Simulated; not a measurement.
**Wannier-function calculation of CdP₂C**

CdP₂C (R3m, 4 atoms in the cell), computed with maximally localised Wannier functions of r2SCAN bands, plane waves, PAW, no spin polarisation.

The structure was built on a prototype by a generator; it need not be a known phase. The geometry comes from this level: r2SCAN. It belongs to a series of runs on one base structure; here: anion s p.

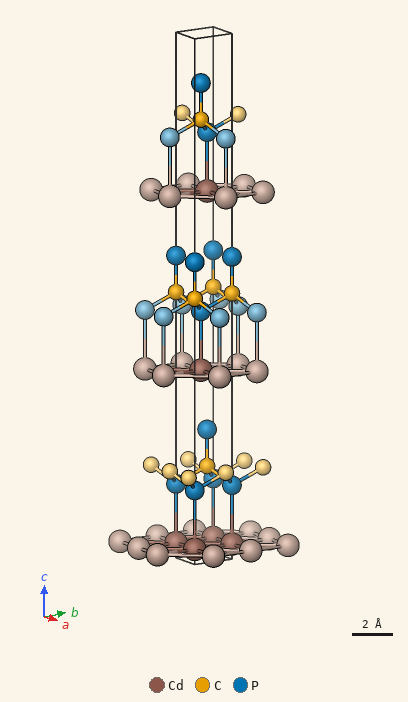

*The structure (ball-and-stick view of the cell 3 times as large as that of the calculation, set on its symmetry axes, seen slightly off an axis; neighbours outside the cell are drawn fainter).*

Summary:

| quantity | value |
| --- | --- |
| outcome | converged |
| space group (tolerance 0.01 Å) | R3m (160) |
| electrons treated | 34 |
| free energy | −10036.8131 eV |
| total spread of the Wannier functions | 36.429 Å² |
| Fermi energy | 11.140 eV |
| band gap | none (metallic) |
| hardware | 4 threads of Arm Neoverse V1, 24 GiB of memory available, shared host |
| wall time | 15 s (CPU time 56 s) |
| peak memory | 0.6 GiB |

Input:
```yaml
crystal:
  lattice:
    - [1.4387227091, 0.8306469436, 8.915690616]
    - [-1.4387227091, 0.8306469436, 8.915690616]
    - [0.0, -1.6612938866, 8.9156906161]
  atoms:
    - { symbol: Cd, position: [0.9712949633, -0.0287050367, -0.0287050367] }
    - { symbol: C, position: [0.4945106554, 0.4945106554, 0.4945106554] }
    - { symbol: P, position: [0.4249440651, 0.4249440651, 0.4249440651] }
    - { symbol: P, position: [0.8592503163, 0.8592503163, 0.8592503163] }
kpoints:
  mp_grid: { grid: [8, 8, 8] }
  band_path:
    path:
      - [[0.0, 0.0, 0.0], [-0.5, -0.5, -0.5], [-0.5, -0.172453376481, -0.827546623519]]
      - [[-0.172453376481, 0.172453376481, -0.5], [1.366552180687e-15, 2.00266311698e-15, -0.5], [0.0, 0.0, 0.0], [1.025266986992e-15, 0.3362266882405, -0.3362266882405]]
      - [[-0.3362266882405, 2.097905782095e-15, -0.6637733117595], [-0.5, 1.154390782491e-15, -0.5], [0.0, 0.0, 0.0]]
    npoints: 10
hamiltonian:
  xc: r2scan
scf:
  occupations: { method: fermi_dirac, width: 0.02 }
  n_extra_bands: 6
output:
  forces: false
  stress: false
  eigenvalues: true
  wannier:
    kmesh: [6, 6, 6]
    projections:
      - { species: C, l: s, shell: 2 }
      - { species: C, l: p, shell: 2 }
      - { species: P, l: s, shell: 3 }
      - { species: P, l: p, shell: 3 }
    minimise: true
    write_hr: true
    conv_tol: 1.0e-08
    max_iter: 3000
```

File wannier.win:
```
! dft wannier90 interface
! projections by site (counted from 0) and shell: 1 2S, 1 2P, 2 3S, 3 3S, 2 3P, 3 3P
! states of the run's bands (counted from 1): combinations of 5-27
! their least projectability: 0.5664
num_bands = 12
num_wann  = 12
num_iter  = 2000
conv_tol = 1e-8
conv_window = 5
guiding_centres = true
ws_search_size = 3 2 2
write_hr = true

begin unit_cell_cart
Ang
       1.4387227091102956       0.8306469436729454         8.91569061600735
      -1.4387227091102956       0.8306469436729454         8.91569061600735
                      0.0      -1.6612938865092222          8.9156906160853
end unit_cell_cart

begin atoms_frac
Cd              0.9712949633            -0.0287050367            -0.0287050367
C               0.4945106554             0.4945106554             0.4945106554
P               0.4249440651             0.4249440651             0.4249440651
P               0.8592503163             0.8592503163             0.8592503163
end atoms_frac

mp_grid = 6 6 6
```

Launch command:
```bash
dft run input.yaml --threads 4 --pin off --max-ram 3686MiB --backend cpu --events-out ev --progress --plain --runs-dir out
```

Output:
```
basis.fft_grid_basis auto: the FFT boxes are laid along the combinations [[1, 0, -1], [0, 1, -1], [0, 0, 1]] of the cell's own vectors, 2.877, 2.877 and 9.069 Å long. The dense box has 24×24×72 points. Along the cell's own vectors, as sized, it would have 72×72×72, 9.00 times as many. Of the 6 symmetry operations that the crystal satisfies within crystal.symmetry.tolerance (time reversal apart; of a slab, those that keep its plane) the dense box along the cell's own vectors carries 6, and the one as laid loses 4 of those. basis.fft_grid_basis: typed keeps the cell's own vectors: state it where this run's energies or levels are differenced outside the engine with another run's, or held beside a run that keeps those vectors.
scf.n_extra_bands = 6 over 17 filled bands (N_el = 34.0): the run solves 23 bands
Engine: dft, aarch64-unknown-linux-gnu
Pseudopotentials: kind: paw
Pseudopotential: Cd, paw, valence charge 20, recommended cutoff 500 eV (meta_gga), Cd.paw
Pseudopotential: C, paw, valence charge 4, recommended cutoff 500 eV (meta_gga), C.paw
Pseudopotential: P, paw, valence charge 5, recommended cutoff 500 eV (meta_gga), P.paw
Functional definition: r2SCAN
  parameter k0 = 0.174
  parameter k1 = 0.065
  parameter a1 = 4.9479
  exchange = r2scan_x(k0 = k0, k1 = k1, a1 = a1)
  correlation = r2scan_c
Crystal: 4 atoms, lattice volume = 63.929 Å³
Basis set: ecut = 500 eV, 1617 PW (Γ), FFT grids on a1−a3, a2−a3, a3, exchange–correlation on 96×96×288 points (64 copies of the dense FFT grid, shifted against one another)
Bands: 23, of which v1, the nominal top of the filled ones, is band 17 counted from 1 (16 counted from 0)
Symmetry: 6 space group operations
Space group: R3m (ITA 160), of the structure as read, at distance tolerance 4.0e-5 Å
k-points: 65 of 512 (time reversal used)
Non-local potential: Cd, projectors of the file, l = 0: 3, l = 1: 2, l = 2: 2, l = 3: 1
Non-local potential: C, projectors of the file, l = 0: 2, l = 1: 2, l = 2: 1
Non-local potential: P, projectors of the file, l = 0: 2, l = 1: 2, l = 2: 2
PAW form: soft (Blöchl's): semilocal exchange-correlation on the pseudo side does not see the compensation charge
PAW frozen core: Cd, regenerated for the run's functional (the file was generated under x = pbe(κ = 0.804, μ = 0.2195149727645171), c = pbe(β = 0.06672455060314922))
PAW frozen core: C, regenerated for the run's functional (the file was generated under x = pbe(κ = 0.804, μ = 0.2195149727645171), c = pbe(β = 0.06672455060314922))
PAW frozen core: P, regenerated for the run's functional (the file was generated under x = pbe(κ = 0.804, μ = 0.2195149727645171), c = pbe(β = 0.06672455060314922))
PAW one-centre angular grid: Cd, 590 points (default); XC on 160 Gauss nodes
PAW one-centre angular grid: C, 302 points (default); XC on 239 of its mesh's 2573 points in the sphere
PAW one-centre angular grid: P, 302 points (default); XC on 160 Gauss nodes
Initial density: superposition of atomic densities (neutral atoms: chi_scale 0, normalization atom), corrected by the library's trained network
Initial wavefunctions: pseudopotential atomic-orbital guess
Functional: x = r2scan, c = r2scan; τ floored in thin density (d = 2e-4 eV/Å³)
SCF iter   1: F=—  HF=-10036.782109 eV  |F-HF|=—  |Δ(HF+E_count)|=         —  Δρ=7.89e-3  dr2=1.18e-1  dr2_τ=1.55e-1  ethr=1.77e-3  ⟨swp⟩=7.2  Hψ=8293  notcnv=0
preconditioner: auto → none  [metal: Δε(μ)=0.006 eV  Ē_g=12.184 eV  σ=0.020 eV  W_gap=0.08  n_scr=6 (ndim 8)  ℏωp=23.7 eV  f_vac=0.000  D(μ)=4.46/eV (n_scr^D=52)  sad-step TF]
SCF iter   2: F=—  HF=-10036.822294 eV  |F-HF|=—  |Δ(HF+E_count)|=   4.02e-2  Δρ=5.00e-3  dr2=5.68e-2  dr2_τ=4.30e-4  ethr=3.47e-4  ⟨swp⟩=2.1  Hψ=2323  notcnv=0  defer=103
SCF iter   3: F=—  HF=-10036.822071 eV  |F-HF|=—  |Δ(HF+E_count)|=   2.23e-4  Δρ=3.99e-3  dr2=5.04e-2  dr2_τ=9.87e-4  ethr=1.67e-4  ⟨swp⟩=3.2  Hψ=2389  notcnv=0  defer=103
SCF iter   4: F=—  HF=-10036.813144 eV  |F-HF|=—  |Δ(HF+E_count)|=   8.93e-3  Δρ=8.32e-4  dr2=5.39e-4  dr2_τ=4.89e-5  ethr=1.48e-4  ⟨swp⟩=2.6  Hψ=2182  notcnv=0  defer=98
SCF iter   5: F=—  HF=-10036.813093 eV  |F-HF|=—  |Δ(HF+E_count)|=   5.12e-5  Δρ=4.55e-4  dr2=4.78e-4  dr2_τ=1.75e-5  ethr=1.59e-6  ⟨swp⟩=2.7  Hψ=2809  notcnv=0  defer=99
SCF iter   6: F=—  HF=-10036.813048 eV  |F-HF|=—  |Δ(HF+E_count)|=   4.49e-5  Δρ=1.65e-4  dr2=5.23e-5  dr2_τ=1.68e-6  ethr=1.41e-6  ⟨swp⟩=2.1  Hψ=1780  notcnv=0  defer=99
SCF iter   7: F=—  HF=-10036.813054 eV  |F-HF|=—  |Δ(HF+E_count)|=   6.16e-6  Δρ=7.62e-5  dr2=3.06e-6  dr2_τ=2.67e-7  ethr=1.54e-7  ⟨swp⟩=2.0  Hψ=1608  notcnv=0  defer=99
SCF iter   8: F=—  HF=-10036.813055 eV  |F-HF|=—  |Δ(HF+E_count)|=   1.10e-6  Δρ=3.40e-5  dr2=6.58e-7  dr2_τ=3.01e-8  ethr=8.99e-9  ⟨swp⟩=2.5  Hψ=2295  notcnv=0  defer=99
SCF iter   9: F=-10036.813056 eV  HF=-10036.813056 eV  |F-HF|=3.50e-8  |Δ(HF+E_count)|=   3.25e-7  Δρ=9.18e-6  dr2=3.27e-8  dr2_τ=3.43e-9  ethr=2.94e-10  ⟨swp⟩=7.6  Hψ=6170  notcnv=0
SCF 1 converged in 9 iterations: F = -10036.813056 eV  dr2 = 3.27e-8
  greatest PAW one-centre occupation: 1.001 electrons in one spin orbital (limit 2), on the Cd atom at site 0 (counted from 0), in its partial waves of l = 0
NSCF: frozen V_eff on 73 k-points
NSCF: frozen V_eff on 34 k-points
the Wannier pass solved 34 of the 216 points of its mesh, and has the states at the others by symmetry: states obtained by the crystal's operations at points that were solved too leave a residual of 4.56e-13 eV (read by the count's bands and the next), within 5.56e-6 eV
NSCF: frozen V_eff on 34 k-points
the Wannier pass solved 34 of the 216 points of its mesh, and has the states at the others by symmetry: states obtained by the crystal's operations at points that were solved too leave a residual of 3.53e-13 eV (read by the count's bands and the next), within 5.56e-6 eV
SCF converged after 9 iterations
Free energy (F): -10036.813056 eV
Harris-Foulkes:  -10036.813056 eV  (|F-HF|=3.50e-8)
Internal energy: -10036.807990 eV  (E = F + TS)
E sigma→0 (E₀):  -10036.810523 eV
Entropy (-TS):   -0.005065 eV (-1.266 meV/atom)
Fermi energy:    11.139947 eV
--- Per-component energies (eV) ---
  E_band       = -450.363439
  E_kinetic    = 736.402392
  E_local      = -4964.100363  (includes V_loc(G=0)·N_el)
  E_nonlocal   = 125.016408
  E_hartree    = 2324.269599
  E_xc         = -333.297883
  E_vxc        = -443.519889  (∫ρ·V_xc dr)
  E_paw        = -5356.050162  (= ΣΔE_a)
  E_vpaw       = -579.969365  (= ΣTr[D̂ρ^β])
  E_aug_tail   = 0.000012  (compensation charges beyond the density's cutoff)
  E_vtau       = 27.267880  (kinetic-family band-sum trace: ∫τ·v_τ [+ j·A + Jᵃ·Aᵃ] dr)
  E_ewald      = -2568.276764
  E_core_change = -0.771229  (= ΣΔE_core)
  E_smearing   = -0.005065  (= −TS)
  E_closure    = -0.000000  (closes the sum)
  Σ components = -10036.813056   (vs F -10036.813056, Δ=0.00e0)
--- Band table (eV; the first three rows and the last of 65) ---
  k-point 0: bands = ["-94.8932", "-55.0335", "-54.9763", "-54.9763", "-8.8626", "-3.4010", "0.7094", "1.4250", "1.4624", "1.4624", "2.2450", "2.2450", "4.8617", "6.4283", "7.6856", "7.6856", "13.1679", "14.8486", "14.8660", "14.8660", "15.2983", "16.3792", "16.3792"]
  k-point 1: bands = ["-94.8921", "-55.0321", "-54.9891", "-54.9796", "-8.5374", "-3.0771", "0.8913", "1.3860", "1.6348", "1.7599", "2.0696", "2.2157", "5.0938", "6.0712", "6.7790", "7.1820", "12.6705", "14.0812", "14.7182", "14.9185", "15.7040", "16.4061", "16.7202"]
  k-point 2: bands = ["-94.8893", "-55.0287", "-55.0198", "-54.9874", "-7.5810", "-2.1531", "0.9166", "1.5341", "1.6901", "2.0728", "2.1454", "2.4195", "3.4394", "5.9179", "6.2432", "7.5270", "10.2030", "12.9586", "14.0492", "14.1667", "16.3006", "17.0761", "17.2420"]
  k-point 64: bands = ["-94.8932", "-55.0335", "-54.9763", "-54.9763", "-8.8621", "-3.4188", "0.7107", "1.4624", "1.4624", "1.7918", "2.2450", "2.2450", "3.6401", "7.6856", "7.6856", "8.2376", "10.9740", "14.8637", "14.8637", "15.1782", "16.3811", "16.3811", "16.6356"]
Wannier search: line search 1 of at most 3000: gauge-dependent spread (as the search counts it) 6.5397855 Å², largest recent change 2.3e0 Å² and fall left 1.6e-2 Å² against conv_tol 1.0e-8 Å², 0 stops escaped
```

File wannier.spreads.toml:
```
omega_i_ang2 = 32.715329897538766
omega_d_ang2 = 0.12796371901862957
omega_od_ang2 = 3.585366763771276
omega_total_ang2 = 36.42866038032867
least_projectability = 0.5664345419891417
b_vectors_match_mmn = true
n_iter = 54
converged = true
rejected_fitted_steps = 1

[[wannier]]
r = [-0.35193554979082764, 0.20318712136063333, 13.405482275609142]
spread = 2.5776293048447485

[[wannier]]
r = [0.000008442884327002161, -0.4063817070454339, 13.4054734816703]
spread = 2.577634443641415

[[wannier]]
r = [0.35193875958654014, 0.2031953671982035, 13.405463245625029]
spread = 2.577638304288371

[[wannier]]
r = [0.48661665739202487, -0.2810915282804, 11.476367203673421]
spread = 2.5990359426064913

[[wannier]]
r = [0.00012576118434176432, 0.5619677097485098, 11.476367682523302]
spread = 2.599040640118261

[[wannier]]
r = [-0.48674078791600384, -0.28087587646029233, 11.47636933812743]
spread = 2.5990502535628934

[[wannier]]
r = [-0.000010979157263279924, -0.0000005636849528246389, 12.757967991309995]
spread = 2.9826698908180163

[[wannier]]
r = [-0.5299008269064945, -0.3059373562574717, 23.38486630138205]
spread = 3.034629919928534

[[wannier]]
r = [0.0000030608203018762135, 0.6118767621843859, 23.384864045891042]
spread = 3.0346329985520697

[[wannier]]
r = [0.529901210507779, -0.3059402202808059, 23.384858949906004]
spread = 3.0346386443629854

[[wannier]]
r = [-0.000003165141273777648, 0.0000007884844811878664, 22.502308007382496]
spread = 4.1006147039205985

[[wannier]]
r = [-0.0000016716435099889484, -0.0000003936804424003792, 10.600207269216472]
spread = 4.7114453336757975

[[curvature_check]]
after_line_search = 23
omega_tilde_before_ang2 = 4.378392197241328
krylov_steps = 42
lowest_ritz_value_ang2 = -1.4854126643762473
residual_ang2 = 7.532785517003845e-19
settled = true
first_negative_step = 3
curvature_along_ang2 = -0.7259369264193614
angle_rad = 0.7712824747275475
omega_tilde_after_ang2 = 4.1160733655178205
outcome = "escaped"

[[curvature_check]]
after_line_search = 54
omega_tilde_before_ang2 = 3.713330482789906
krylov_steps = 29
lowest_ritz_value_ang2 = 0.024371646736328578
residual_ang2 = 2.652638214050557e-10
settled = true
outcome = "no-negative-curvature"
```

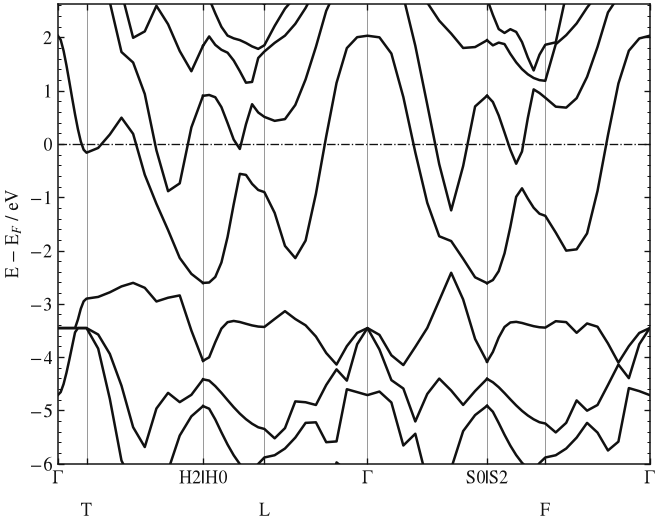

*Band structure along Γ–T–H2|H0–L–Γ–S0|S2–F–Γ, with energies from the Fermi level.*

Bands cross the Fermi level: a metal at this level of theory.
